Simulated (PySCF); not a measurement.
## NMR shielding calculation, with input and output: C7H16S

The run: NMR shielding calculation of C7H16S. Method and program: GIAO PBE0/6-31G* NMR shielding, non-relativistic, gas phase (PySCF 2.14.0).

The geometry comes from this level: GFN2-xTB. Figures and captions count atoms from 1; the log counts them from 0 in places.

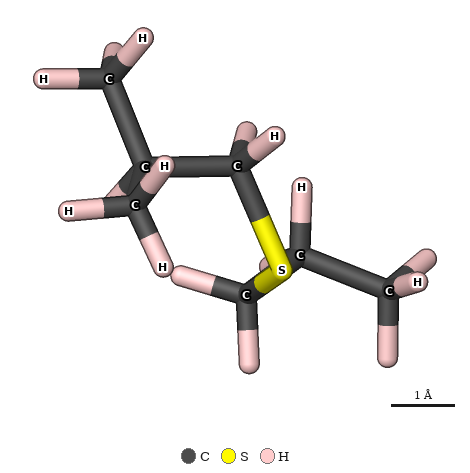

Fig. 1: The input geometry (stick view, seen at a tilt). Bond lengths as drawn: C–C 1.52 to 1.53 Å, C–H 1.09 to 1.10 Å and C–S 1.82 to 1.83 Å.

## The input
```
{"job": {"xc": "PBE0", "basis": "6-31G*", "kind": "nmr", "pop": false}, "charge": 0, "multiplicity": 1}
C     -3.659019    -0.294374    -0.023129
C     -2.503146     0.125248     0.874556
C     -1.377083    -0.898226     0.862837
S     -0.555416    -1.037507    -0.761913
C      0.562253     0.402339    -0.702712
C      1.845410     0.138690     0.080010
C      2.703748    -0.900397    -0.633697
C      2.613119     1.446753     0.261633
H     -4.429779     0.472264    -0.038099
H     -4.099854    -1.222775     0.333333
H     -3.303023    -0.452159    -1.038670
H     -2.853734     0.240000     1.903962
H     -2.120704     1.095221     0.546847
H     -0.608854    -0.656071     1.596969
H     -1.763812    -1.895395     1.070485
H      0.791049     0.630219    -1.743564
H      0.000694     1.233332    -0.275869
H      1.580129    -0.248885     1.070844
H      2.129319    -1.807574    -0.806262
H      3.038694    -0.517164    -1.595419
H      3.577706    -1.149819    -0.036814
H      2.870997     1.871197    -0.706452
H      2.017476     2.174735     0.808847
H      3.532092     1.270113     0.815355
```

The first line tells a small driver script what to run in PySCF; the rest is the geometry in Å.

Machine: 1 CPU thread, shared host.

Command:
```bash
OMP_NUM_THREADS=1 python <driver script> task.json out
```

## Log
```
coarse grid: 19152 points
cycle   1  E = -674.0889426878  dE =  5.525e-01  |g| = 4.732e-01  |ddm| = 4.135e+00
cycle   2  E = -674.0877961521  dE =  1.147e-03  |g| = 4.931e-01  |ddm| = 1.030e+00
cycle   3  E = -674.1525322754  dE = -6.474e-02  |g| = 3.487e-02  |ddm| = 4.999e-01
cycle   4  E = -674.1527891347  dE = -2.569e-04  |g| = 1.840e-02  |ddm| = 8.474e-02
cycle   5  E = -674.1528834663  dE = -9.433e-05  |g| = 4.427e-03  |ddm| = 2.960e-02
cycle   6  E = -674.1528880837  dE = -4.617e-06  |g| = 1.078e-03  |ddm| = 5.030e-03
final grid: 176160 points
cycle   7  E = -674.0723858104  dE = -4.195e-05  |g| = 1.166e-02  |ddm| = 3.172e-02
cycle   8  E = -674.0723694724  dE =  1.634e-05  |g| = 1.411e-02  |ddm| = 2.627e-02
cycle   9  E = -674.0724225723  dE = -5.310e-05  |g| = 7.984e-04  |ddm| = 1.529e-02
cycle  10  E = -674.0724227358  dE = -1.635e-07  |g| = 2.208e-04  |ddm| = 1.251e-03
cycle  11  E = -674.0724227478  dE = -1.196e-08  |g| = 3.839e-05  |ddm| = 2.165e-04
cycle  12  E = -674.0724227481  dE = -3.597e-10  |g| = 1.297e-05  |ddm| = 6.583e-05
```

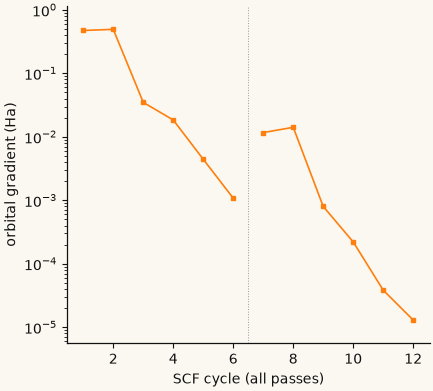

Fig. 2: Convergence of the self-consistent field: orbital gradient against the SCF cycle. The dotted line marks the change from a coarse to the final integration grid. The first 6 cycles use a coarse grid, the final grid takes over at cycle 7, and the field converges after 12 cycles in all.

```
converged SCF energy = -674.0724227481

GIAO shielding tensors (ppm)
atom      isotropic    diamagn.    paramagn.     s11        s22        s33       span
  0 C      182.724     246.550     -63.826    169.750    182.130    196.292     26.542
  1 C      173.726     245.250     -71.524    163.998    174.619    182.560     18.561
  2 C      161.136     250.209     -89.073    149.253    160.142    174.013     24.760
  3 S      581.225    1057.533    -476.309    477.218    500.974    765.483    288.264
  4 C      155.823     250.852     -95.030    139.076    151.053    177.340     38.263
  5 C      167.089     241.747     -74.658    155.758    169.056    176.452     20.694
  6 C      174.953     248.368     -73.415    162.626    167.811    194.422     31.796
  7 C      173.031     247.933     -74.902    157.727    165.790    195.575     37.848
  8 H       31.445      28.674       2.771     26.796     28.786     38.754     11.958
  9 H       31.799      29.545       2.254     27.608     29.286     38.505     10.897
 10 H       30.444      28.913       1.530     24.851     32.281     34.198      9.347
 11 H       30.718      30.816      -0.099     25.256     29.272     37.625     12.368
 12 H       30.866      31.201      -0.335     25.475     31.800     35.323      9.848
 13 H       29.712      32.711      -2.999     23.205     31.251     34.680     11.474
 14 H       30.281      32.527      -2.246     24.347     29.365     37.131     12.784
 15 H       30.550      33.080      -2.530     24.975     30.634     36.042     11.068
 16 H       29.865      33.481      -3.616     22.875     32.933     33.788     10.913
 17 H       30.560      31.879      -1.319     26.291     30.868     34.522      8.231
 18 H       30.259      29.873       0.386     24.320     31.680     34.779     10.459
 19 H       32.007      31.016       0.991     28.885     29.344     37.792      8.907
 20 H       31.431      30.365       1.066     27.280     28.788     38.225     10.945
 21 H       31.667      30.641       1.027     28.398     29.506     37.099      8.701
 22 H       31.405      30.452       0.953     26.667     30.038     37.510     10.844
 23 H       31.126      30.115       1.012     26.632     28.790     37.957     11.325
```

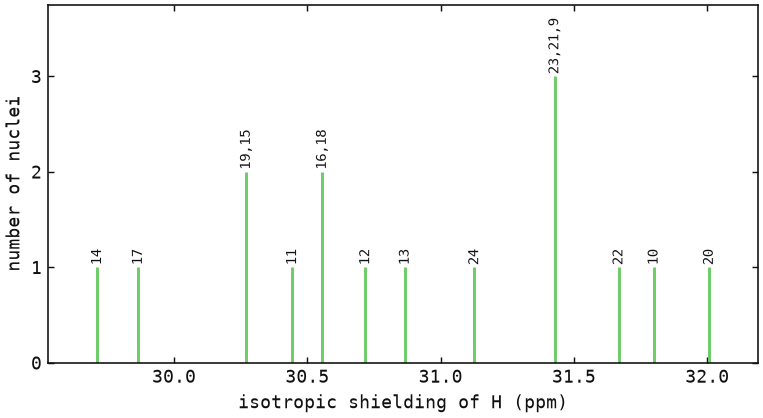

Fig. 3: Isotropic shieldings of the hydrogen nuclei in this fixed geometry, labelled by atom number; shielding grows to the right, so chemical shift grows to the left. The least shielded is H14 (29.7 ppm), the most shielded H20 (32.0 ppm).

## Summary

- outcome: converged
- total energy: −674.072423 hartree
- HOMO: −6.06 eV
- LUMO: 1.68 eV
- dipole moment: 1.78 D
- isotropic shielding, C: 155.8 to 182.7 ppm
- isotropic shielding, S: 581.2 ppm
- isotropic shielding, H: 29.7 to 32.0 ppm
- wall time: 32 s
- peak memory: 0.92 GiB

Hardware used: one thread of Arm Neoverse N1. The machine was shared with other jobs.
